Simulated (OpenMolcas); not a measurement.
# C2H5B (SMILES BC=C), step by step, part 2 of 3

OpenMolcas 26.06.

### 5 An energy scan at SC-NEVPT2(2,2)/ANO-RCC-VDZP (DKH2, pt2 variant SC-NEVPT2) (run 4)

step4.input reads:

```
* C2H5B NEVPT2
>>> COPY $CurrDir/step2.RasOrb $Project.RasOrb
>>> ForEach K in (1, 2, 3, 4, 5, 6, 7, 8, 9)
&GATEWAY
Coord=$CurrDir/point$K.xyz
Basis=ANO-RCC-VDZP
Group=NoSym
&SEWARD
&RASSCF
FileOrb=$Project.RasOrb
Spin=1
Nactel=2 0 0
Inactive=10
Ras2=2
OrbListing=Nothing
OrbAppear=Compact
&CASPT2
SC-NEVPT2
Frozen=3
>>> EndDo
```

Started as:

```
$ export MOLCAS_MEM=1860
$ pymolcas step4.input > step4.log
```

Output:

```text
--- Start Module: gateway ---

                                              &GATEWAY

                       available to each process: 1.9 GB of memory, 1 thread

++    Symmetry information:
      ---------------------

                    Character Table for C1

                             E
                    a        1  x, y, xy, Rz, z, xz, Ry, yz, Rx, I
--

++    Basis set information:
      ----------------------

      Basis set label: B.ANO-RCC...3S2P1D.

      Electronic valence basis set:
      ------------------
      Associated Effective Charge   5.000000 au
      Associated Actual Charge      5.000000 au
      Nuclear Model: Point charge

      Shell  nPrim  nBasis  Cartesian Spherical Contaminant
         s      14       3        X
         p       9       2        X
         d       5       1                 X

      Basis set label: C.ANO-RCC...3S2P1D.

      Electronic valence basis set:
      ------------------
      Associated Effective Charge   6.000000 au
      Associated Actual Charge      6.000000 au
      Nuclear Model: Point charge

      Shell  nPrim  nBasis  Cartesian Spherical Contaminant
         s      14       3        X
         p       9       2        X
         d       4       1                 X

      Basis set label: H.ANO-RCC...2S1P.

      Electronic valence basis set:
      ------------------
      Associated Effective Charge   1.000000 au
      Associated Actual Charge      1.000000 au
      Nuclear Model: Point charge

      Shell  nPrim  nBasis  Cartesian Spherical Contaminant
         s       8       2        X
         p       4       1        X
--

++    Molecular structure info:
      -------------------------

                    ************************************************
                    **** Cartesian Coordinates / bohr, angstrom ****
                    ************************************************

     Center  Label                x              y              z                     x              y              z
        1      B1              -0.992206       1.542022      -1.112538             -0.525053       0.816003      -0.588730
        2      C2               0.608492       0.516840       0.675577              0.322000       0.273500       0.357500
        3      C3               0.868329      -1.992338       0.879668              0.459500      -1.054300       0.465500
[... 4 lines of this table left out ...]
        8      H8               2.105722      -2.879565       2.259168              1.114300      -1.523800       1.195500

                    ***************************************
                    *    InterNuclear Distances / bohr    *
                    ***************************************

               1 B1            2 C2            3 C3            4 H4            5 H5            6 H6
    1 B1       0.000000
    2 C2       2.609711        0.000000
    3 C3       4.463427        2.530839        0.000000
    4 H4       2.264978        4.197293        4.985957        0.000000
    5 H5       2.261383        4.263871        6.537176        3.905945        0.000000
    6 H6       4.085620        2.057190        3.935010        6.066691        4.893663        0.000000
    7 H7       4.924320        3.988662        2.053038        4.459417        7.181717        5.781442
    8 H8       6.365217        4.035470        2.054588        7.040534        8.281703        4.607389

               7 H7            8 H8
    7 H7       0.000000
    8 H8       3.491792        0.000000

                    *******************************************
                    *    InterNuclear Distances / angstrom    *
                    *******************************************

               1 B1            2 C2            3 C3            4 H4            5 H5            6 H6
    1 B1       0.000000
    2 C2       1.380999        0.000000
    3 C3       2.361944        1.339262        0.000000
    4 H4       1.198574        2.221112        2.638455        0.000000
    5 H5       1.196673        2.256343        3.459324        2.066937        0.000000
    6 H6       2.162017        1.088618        2.082317        3.210355        2.589615        0.000000
    7 H7       2.605838        2.110709        1.086421        2.359822        3.800401        3.059408
    8 H8       3.368328        2.135479        1.087241        3.725690        4.382489        2.438125

               7 H7            8 H8
    7 H7       0.000000
    8 H8       1.847777        0.000000

                    **************************************
                    *    Valence Bond Angles / degree    *
                    **************************************
                          Atom centers                 Phi
                      2 C2       1 B1       4 H4       118.70
                      2 C2       1 B1       5 H5       122.01
                      4 H4       1 B1       5 H5       119.29
                      1 B1       2 C2       3 C3       120.51
                      1 B1       2 C2       6 H6       121.75
                      3 C3       2 C2       6 H6       117.74
                      2 C2       3 C3       7 H7       120.60
                      2 C2       3 C3       8 H8       122.96
                      7 H7       3 C3       8 H8       116.44

[... 72 lines left out ...]
      Nuclear repulsion energy =   60.04559268
[... 90 lines left out ...]
      energy=    -103.350827
[... 15 lines left out ...]
      RASSCF energy for state  1                   -103.35082702
[... 91 lines left out ...]
      Natural orbitals for root   1 are written to the RASORB.1 file
[... 92 lines left out ...]
  FINAL PC-NEVPT2 RESULT:
[... 15 lines left out ...]
      Reference energy:        -103.3508270152
[... 290 lines left out ...]
                                         RASSCF iterations: Energy and convergence statistics
[... 22 lines left out ...]
      conf/sym  11     Coeff  Weight
[... 24 lines left out ...]
      Final state energy(ies):
[... 80 lines left out ...]
      Spin density orbitals for root   1 are written to the SPDORB.1 file
[... 93 lines left out ...]
      Reference energy:        -103.3724214607
[... 16 lines left out ...]
      Total energy:            -103.7177384227
[... 290 lines left out ...]
      Convergence after  9 iterations
[... 16 lines left out ...]
      Natural orbitals and occupation numbers for root  1
[... 23 lines left out ...]
::    RASSCF root number  1 Total energy:   -103.36732950
[... 89 lines left out ...]
 ###    WARNING: User changed nr of frozen orbitals.                         ###
[... 84 lines left out ...]
      Total energy:            -103.7104953937
[... 15 lines left out ...]
      Reference weight:           0.88308
[... 296 lines left out ...]
      Note: transformation to natural orbitals
[... 12 lines left out ...]
      *                                                    Final results                                                     *
[... 20 lines left out ...]
      Von Neumann Entropy (Root   1) =  0.12460
[... 134 lines left out ...]
      Imaginary shift                            0.00
[... 40 lines left out ...]
      Reference weight:           0.88218
[... 27 lines left out ...]
::    SC-NEVPT2 Root  1     Total energy:   -103.67971430
[... 285 lines left out ...]
      printout of CI-coefficients larger than  0.05 for root  1
[... 12 lines left out ...]
++    Final optimization conditions:
[... 46 lines left out ...]
      Dipole Moment (debye):
[... 123 lines left out ...]
 Compute H0 matrices for state    1
[... 29 lines left out ...]
  FINAL SC-NEVPT2 RESULT:
[... 216 lines left out ...]
      Nuclear repulsion energy =   49.77675760
[... 90 lines left out ...]
      energy=    -103.248421
[... 15 lines left out ...]
      RASSCF energy for state  1                   -103.24842072
[... 89 lines left out ...]
      Natural orbitals for root   1 are written to the RASORB.1 file
[... 92 lines left out ...]
  FINAL PC-NEVPT2 RESULT:
[... 15 lines left out ...]
      Reference energy:        -103.2484207190
[... 283 lines left out ...]
                                         RASSCF iterations: Energy and convergence statistics
[... 22 lines left out ...]
      conf/sym  11     Coeff  Weight
[... 24 lines left out ...]
      Final state energy(ies):
[... 80 lines left out ...]
      Spin density orbitals for root   1 are written to the SPDORB.1 file
[... 93 lines left out ...]
      Reference energy:        -103.2158752547
[... 16 lines left out ...]
      Total energy:            -103.5437594165
[... 290 lines left out ...]
      Convergence after  9 iterations
[... 16 lines left out ...]
      Natural orbitals and occupation numbers for root  1
[... 23 lines left out ...]
::    RASSCF root number  1 Total energy:   -103.20003634
[... 89 lines left out ...]
 ###    WARNING: User changed nr of frozen orbitals.                         ###
[... 84 lines left out ...]
      Total energy:            -103.5243377847
[... 15 lines left out ...]
      Reference weight:           0.88546
[... 296 lines left out ...]
      Note: transformation to natural orbitals
[... 12 lines left out ...]
      *                                                    Final results                                                     *
[... 20 lines left out ...]
      Von Neumann Entropy (Root   1) =  0.99347
[... 23 lines left out ...]
++    Molecular properties:
      ---------------------

      Charge (e):
                      =   -0.0000
      Dipole Moment (debye):
      Origin of the operator (angstrom)=   -0.5499    0.3951   -0.6326
                   X=  1.9996E-01               Y= -2.0229E-01               Z=  2.2083E-01           Total=  3.6010E-01
      Quadrupole Moment (debye*angstrom):
      Origin of the operator (angstrom)=   -0.5499    0.3951   -0.6326
                  XX= -1.9878E+01              XY= -6.7489E-01              XZ=  1.9322E+00              YY= -1.9445E+01
                  YZ= -6.9201E-01              ZZ= -1.9415E+01
      In traceless form (debye*angstrom)
                  XX= -4.4857E-01              XY= -1.0123E+00              XZ=  2.8983E+00              YY=  2.0166E-01
                  YZ= -1.0380E+00              ZZ=  2.4691E-01
--

      LoProp population analysis for root number:  1
      -----------------------------------------------

++    LoProp analysis:
      ----------------

++    Static properties:
      ------------------

      LoProp Charges per center

                   B1       C2       C3       H4       H5       H6       H7       H8
      Nuclear      5.0000   6.0000   6.0000   1.0000   1.0000   1.0000   1.0000   1.0000
      Electronic  -4.9983  -6.1064  -6.2401  -1.0006  -1.0005  -0.8817  -0.8883  -0.8841

      Total        0.0017  -0.1064  -0.2401  -0.0006  -0.0005   0.1183   0.1117   0.1159
--

      Natural Bond Order analysis for root number:  1

++    Natural Bond Order analysis
      ---------------------------
      Based on LoProp computed density
      -------------------------------------------------------------------------------------
      Atom A       Atom B       Bond Order
      -------------------------------------------------------------------------------------
      NBO located      0.994 non-bonded electrons on atom B1
      NBO located      0.998 non-bonded electrons on atom C2
      NBO located      0.998 non-bonded electrons on atom C3
      The remaining   10.635 electrons are to be considered as diffuse
--

--

      Average orbitals are written to the RASORB file
      Natural orbitals for root   1 are written to the RASORB.1 file
      Spin density orbitals for root   1 are written to the SPDORB.1 file

--- Stop Module: rasscf /rc=_RC_ALL_IS_WELL_ ---
--- Module rasscf spent 1 second ---

--- Start Module: caspt2 ---

                                              &CASPT2

                       available to each process: 1.9 GB of memory, 1 thread

 ###############################################################################
 ###    WARNING: User changed nr of frozen orbitals.                         ###
 ###############################################################################

++    Wave function specifications:
      -----------------------------

      Number of closed shell electrons          14
      Number of electrons in active shells       2
      Max number of holes in RAS1 space          0
      Max number of electrons in RAS3 space      0
      Number of inactive orbitals                7
      Number of active orbitals                  2
      Number of secondary orbitals              55
      Spin quantum number                      0.0
      State symmetry                             1
      Number of CSFs                             3
      Number of CASSCF root(s) available         1
      NEVPT2 state passed to geometry opt.       1
      A file JOBMIX will be created
      This is a CASSCF or RASSCF reference function
--

++    Orbital specifications:
      -----------------------

      Symmetry species                           1
                                                 a
      Frozen orbitals                            3
      Inactive orbitals                          7
      Active orbitals                            2
      Secondary orbitals                        55
      Deleted orbitals                           0
      Number of basis functions                 67
--

++    NEVPT2 specifications:
      ----------------------

      Type of calculation                        SS-NEVPT2
      Internal contraction for energies          partially and strongly contracted
                                                 (PC-NEVPT2 and SC-NEVPT2)
      Denominator threshold for SC-NEVPT2        1.00E-09
      Fock operator                              state-specific
      0th-order Hamiltonian                      DYALL
      IPEA shift                                 0.00
      Real shift                                 0.00
      Imaginary shift                            0.00
      The input orbitals will be transformed to quasi-canonical
--

--------------------------------------------------------------------------------
 Estimated memory requirements:
  POLY3 :                   250070
  RHS:                      301315
  SIGMA :                   336240
  PRPCTL:                        0
 Available workspace:    232487458

++ NEVPT2 computation for group   1

********************************************************************************
 Multi-State initialization phase begins for group   1
--------------------------------------------------------------------------------
********************************************************************************
 Compute H0 matrices for state    1
--------------------------------------------------------------------------------
--------------------------------------------------------------------------------
 H0 matrices have been computed.

********************************************************************************
  NEVPT2 EQUATION SOLUTION
--------------------------------------------------------------------------------

  Total nr of NEVPT2 parameters:
   Before reduction:      131831
   After  reduction:      125277

 Variance of |WF0>:       0.9525115041
-----------------------------------------------------------------------------------------------------------------------------

  FINAL PC-NEVPT2 RESULT:

      Reference energy:        -103.1961466160
      E2 (Non-variational):      -0.3228857865
      E2 (Variational):          -0.3228857865
      Total energy:            -103.5190324025
      Residual norm:              0.0000000000
      Reference weight:           0.88575

      Contributions to the PC-NEVPT2 correlation energy
      Active & Virtual Only:         -0.0000424384
      One Inactive Excited:          -0.0517426299
      Two Inactive Excited:          -0.2711007182

  FINAL SC-NEVPT2 RESULT:

      Reference energy:        -103.1961466160
      E2 (Non-variational):      -0.3228546318
      E2 (Variational):          -0.3228546318
      Total energy:            -103.5190012478
      Residual norm:              0.0000000000
      Reference weight:           0.88584

      Contributions to the SC-NEVPT2 correlation energy
      Active & Virtual only:         -0.0000424472
      One Inactive Excited:          -0.0517119043
      Two Inactive Excited:          -0.2711002802

   (Skip denominator check etc. with SC-NEVPT2 wavefunction)

   (Skipping property calculation,
    use PROP keyword to activate)
--

  Total SC-NEVPT2 energies:
::    SC-NEVPT2 Root  1     Total energy:   -103.51900125

  A NEW JOBIPH FILE NAMED 'JOBMIX' IS PREPARED.
********************************************************************************
--- Stop Module: caspt2 /rc=_RC_ALL_IS_WELL_ ---

>>> END FOREACH

.##################.
.# Happy landing! #.
.##################.

    Timing: Wall=67.11 User=61.50 System=4.50
```

Run time: 68 s. Hardware: 1 thread of Arm Neoverse V1, shared host; peak memory 0.43 GiB.

The scan, from its lowest point:

```tsv
C2–B1 (Å)	energy (kJ/mol)
1.381	49.6
1.534	0.0
1.688	19.2
1.918	99.8
2.225	226.3
2.609	358.4
3.069	456.8
3.683	508.1
4.603	521.8
```

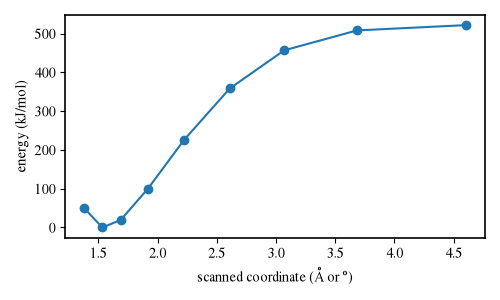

Energy along the scan.

(Continued in part 3 of 3.)
